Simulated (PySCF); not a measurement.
# RbF (SMILES [F][Rb]) at MP2/def2-QZVPP (core potential)

What is the vertical singlet–triplet gap of RbF at MP2/def2-QZVPP (core potential)? Input form: a Python script.

The calculation is run with PySCF 2.14.0.

## Step 1: The structure to begin with

The species is RbF (2 atoms), meant as a singlet with charge 0. SMILES: `[F][Rb]`. The shape is that of a PBE0-D4/def2-TZVP optimisation.

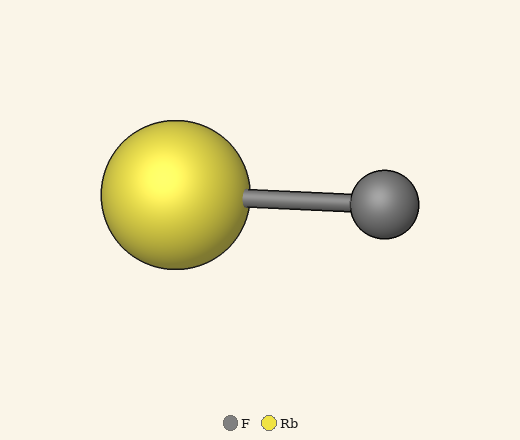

Viewed from a chosen angle; fluorine grey, rubidium yellow.

## Step 2: A single-point energy at MP2/def2-QZVPP (core potential)

File run.py:

```python
from pyscf import gto, mp

mol = gto.M(
    atom='''
F    0.000000   0.000000  -0.070970
Rb   0.000000   0.000000   2.268560
''',
    basis='def2-qzvpp',
    ecp={'Rb': 'def2-svp'},
    max_memory=1860,
    verbose=4,
)

calc0 = mol.RHF()
calc0.conv_tol = 1e-10
calc0.kernel()
if not calc0.converged:
    calc0 = calc0.newton().run(calc0.mo_coeff, calc0.mo_occ)

pt = mp.MP2(calc0, frozen=1).run()
energy = pt.e_tot
print(f'total energy: {energy:.8f} hartree')
```

Command:

```sh
OMP_NUM_THREADS=1 python run.py
```

Standard output:

```text
PySCF version 2.14.0

[INPUT] num. atoms = 2
[INPUT] num. electrons = 18
[INPUT] charge = 0
[INPUT] spin (= nelec alpha-beta = 2S) = 0
[INPUT] symmetry False subgroup None
[INPUT] Mole.unit = angstrom
[INPUT] Symbol           X                Y                Z      unit          X                Y                Z       unit  Magmom
[INPUT]  1 F      0.000000000000   0.000000000000  -0.070970000000 AA    0.000000000000   0.000000000000  -0.134113863060 Bohr   0.0
[INPUT]  2 Rb     0.000000000000   0.000000000000   2.268560000000 AA    0.000000000000   0.000000000000   4.286957097143 Bohr   0.0

nuclear repulsion = 18.3213526154911
number of shells = 36
number of NR pGTOs = 155
number of NR cGTOs = 120
basis = def2-qzvpp
ecp = {'Rb': 'def2-svp'}

******** <class 'pyscf.scf.hf.RHF'> ********
method = RHF
initial guess = minao
damping factor = 0
level_shift factor = 0
DIIS = <class 'pyscf.scf.diis.CDIIS'>
diis_start_cycle = 1
diis_space = 8
diis_damp = 0
SCF conv_tol = 1e-10
SCF conv_tol_grad = None
SCF max_cycles = 50
direct_scf = True
direct_scf_tol = 1e-13
Set gradient conv threshold to 1e-05
Initial guess from minao.
init E= -120.132805874388
  HOMO = -0.738565150095169  LUMO = -0.142423134464877  gap/eV = 16.22185
cycle= 1 E= -123.224540417522  delta_E= -3.09  |g|= 0.781  |ddm|= 2.37
  HOMO = -0.205164605764801  LUMO = -0.0106198765799502  gap/eV = 5.29383
cycle= 2 E= -123.275611019988  delta_E= -0.0511  |g|= 0.62  |ddm|= 0.58
  HOMO = -0.397598926341601  LUMO = -0.00765123696256012  gap/eV = 10.61102
cycle= 3 E= -123.326713488568  delta_E= -0.0511  |g|= 0.0269  |ddm|= 0.207
  HOMO = -0.405707410916256  LUMO = -0.00653084906176576  gap/eV = 10.86215
cycle= 4 E= -123.326888722359  delta_E= -0.000175  |g|= 0.00533  |ddm|= 0.038
  HOMO = -0.406206506118584  LUMO = -0.00651807935446185  gap/eV = 10.87608
cycle= 5 E= -123.326898421952  delta_E= -9.7e-06  |g|= 0.00135  |ddm|= 0.00688
  HOMO = -0.406426326989945  LUMO = -0.00643618708139094  gap/eV = 10.88429
cycle= 6 E= -123.326899313519  delta_E= -8.92e-07  |g|= 0.000322  |ddm|= 0.00254
  HOMO = -0.406333683533303  LUMO = -0.00643255979307863  gap/eV = 10.88186
cycle= 7 E= -123.326899374596  delta_E= -6.11e-08  |g|= 7.65e-05  |ddm|= 0.000463
  HOMO = -0.40632022607799  LUMO = -0.00643285358515902  gap/eV = 10.88149
cycle= 8 E= -123.326899378389  delta_E= -3.79e-09  |g|= 1.5e-05  |ddm|= 0.00014
  HOMO = -0.406321787281348  LUMO = -0.00643316075547313  gap/eV = 10.88152
cycle= 9 E= -123.326899378502  delta_E= -1.13e-10  |g|= 1.83e-06  |ddm|= 3.12e-05
  HOMO = -0.406321618712618  LUMO = -0.00643320528320737  gap/eV = 10.88152
cycle= 10 E= -123.326899378504  delta_E= -2.53e-12  |g|= 3.98e-07  |ddm|= 2.99e-06
  HOMO = -0.406321646657594  LUMO = -0.00643321096248844  gap/eV = 10.88152
Extra cycle  E= -123.326899378504  delta_E=    0  |g|= 1.6e-07  |ddm|= 5.51e-07
converged SCF energy = -123.326899378504

******** <class 'pyscf.mp.mp2.RMP2'> ********
nocc = 8, nmo = 119
frozen orbitals 1
E(RMP2) = -123.788858456259  E_corr = -0.461959077754486
E(SCS-RMP2) = -123.778837894891  E_corr = -0.451938516386545
E_corr(same-spin) = -0.118168127214044
E_corr(oppo-spin) = -0.343790950540442
total energy: -123.78885846 hartree
```

Run time: 4.2 s. Hardware: 1 thread of Arm Neoverse V1, shared host; peak memory 0.37 GiB.

## Step 3: The triplet, same level

File job.py:

```python
from pyscf import gto, scf, mp

system = gto.M(
    atom=[
    ('F', (-0.000000, 0.000000, -0.070970)),
    ('Rb', (0.000000, -0.000000, 2.268560)),
],
    spin=2,
    ecp={'Rb': 'def2-svp'},
    verbose=4,
    max_memory=1860,
    charge=0,
    basis='def2-qzvpp',
)

hf = scf.UHF(system)
hf.conv_tol = 1e-10
hf.kernel()
if not hf.converged:
    hf = hf.newton().run(hf.mo_coeff, hf.mo_occ)

pt = mp.MP2(hf, frozen=1).run()
etot = pt.e_tot
print('E = %.10f Eh' % etot)
```

Command:

```sh
OMP_NUM_THREADS=1 python job.py
```

Standard output:

```text
PySCF version 2.14.0

[INPUT] num. atoms = 2
[INPUT] num. electrons = 18
[INPUT] charge = 0
[INPUT] spin (= nelec alpha-beta = 2S) = 2
[INPUT] symmetry False subgroup None
[INPUT] Mole.unit = angstrom
[INPUT] Symbol           X                Y                Z      unit          X                Y                Z       unit  Magmom
[INPUT]  1 F      0.000000000000   0.000000000000  -0.070970000000 AA    0.000000000000   0.000000000000  -0.134113863060 Bohr   0.0
[INPUT]  2 Rb     0.000000000000   0.000000000000   2.268560000000 AA    0.000000000000   0.000000000000   4.286957097143 Bohr   0.0

nuclear repulsion = 18.3213526154911
number of shells = 36
number of NR pGTOs = 155
number of NR cGTOs = 120
basis = def2-qzvpp
ecp = {'Rb': 'def2-svp'}

******** <class 'pyscf.scf.uhf.UHF'> ********
method = UHF
initial guess = minao
damping factor = 0
level_shift factor = 0
DIIS = <class 'pyscf.scf.diis.CDIIS'>
diis_start_cycle = 1
diis_space = 8
diis_damp = 0
SCF conv_tol = 1e-10
SCF conv_tol_grad = None
SCF max_cycles = 50
direct_scf = True
direct_scf_tol = 1e-13
number electrons alpha = 10  beta = 8
Set gradient conv threshold to 1e-05
init E= -120.132805874388
[... the frontier-level lines of each cycle are left out ...]


cycle= 1 E= -123.149989023178  delta_E= -3.02  |g|= 0.309  |ddm|= 1.66
cycle= 2 E= -123.187303379247  delta_E= -0.0373  |g|= 0.0701  |ddm|= 0.301
cycle= 3 E= -123.19187090368  delta_E= -0.00457  |g|= 0.0211  |ddm|= 0.125
cycle= 4 E= -123.19237781354  delta_E= -0.000507  |g|= 0.00753  |ddm|= 0.05
cycle= 5 E= -123.192431990454  delta_E= -5.42e-05  |g|= 0.00255  |ddm|= 0.0208
cycle= 6 E= -123.192442074822  delta_E= -1.01e-05  |g|= 0.000746  |ddm|= 0.0152
cycle= 7 E= -123.192443470346  delta_E= -1.4e-06  |g|= 0.000256  |ddm|= 0.00629
cycle= 8 E= -123.192443756019  delta_E= -2.86e-07  |g|= 9.08e-05  |ddm|= 0.00238
cycle= 9 E= -123.19244382999  delta_E= -7.4e-08  |g|= 4.8e-05  |ddm|= 0.000792
cycle= 10 E= -123.19244385307  delta_E= -2.31e-08  |g|= 2.15e-05  |ddm|= 0.000434
cycle= 11 E= -123.19244385884  delta_E= -5.77e-09  |g|= 6.48e-06  |ddm|= 0.000289
cycle= 12 E= -123.192443859202  delta_E= -3.62e-10  |g|= 1.47e-06  |ddm|= 8.34e-05
cycle= 13 E= -123.192443859207  delta_E= -5.14e-12  |g|= 3.56e-07  |ddm|= 9.74e-06
Extra cycle  E= -123.192443859208  delta_E= -3.13e-13  |g|= 1.88e-07  |ddm|= 8.14e-07
converged SCF energy = -123.192443859208  <S^2> = 2.0045821  2S+1 = 3.0030532

******** <class 'pyscf.mp.ump2.UMP2'> ********
nocc = (np.int64(9), np.int64(7)), nmo = (119, 119)
frozen orbitals 1
E(UMP2) = -123.578983785238  E_corr = -0.386539926030064
E(SCS-UMP2) = -123.573178847287  E_corr = -0.38073498807965
E_corr(same-spin) = -0.0958995267189533
E_corr(oppo-spin) = -0.29064039931111
E = -123.5789837852 Eh
```

It took 8.1 s on 1 thread of Arm Neoverse V1, shared host; peak memory 0.38 GiB.

## Step 4: Outcome

At MP2/def2-QZVPP (core potential), 1 core orbital frozen:

| quantity | value |
| --- | --- |
| singlet: total energy | -123.78886 Eh |
| singlet: dipole moment (Hartree–Fock density) | 9.41 D |
| singlet: HOMO energy (Hartree–Fock orbitals) | -11.06 eV |
| singlet: LUMO energy (Hartree–Fock orbitals) | -0.18 eV |
| singlet: HOMO–LUMO gap (Hartree–Fock orbitals) | 10.88 eV |
| singlet: correlation energy (1 core orbital frozen) | -462.0 mEh |
| triplet: total energy | -123.57898 Eh |
| triplet: dipole moment (Hartree–Fock density) | 2.55 D |
| triplet: HOMO energy (Hartree–Fock orbitals) (highest over α and β) | -3.64 eV |
| triplet: LUMO energy (Hartree–Fock orbitals) (lowest over α and β) | -0.50 eV |
| triplet: correlation energy (1 core orbital frozen) | -386.5 mEh |
| triplet: ⟨S²⟩ of the reference determinant | 2.005 |
| vertical energy of the triplet above the singlet | 5.711 eV |

What this shows: At this shape the triplet lies 5.71 eV (551 kJ/mol) above the singlet.
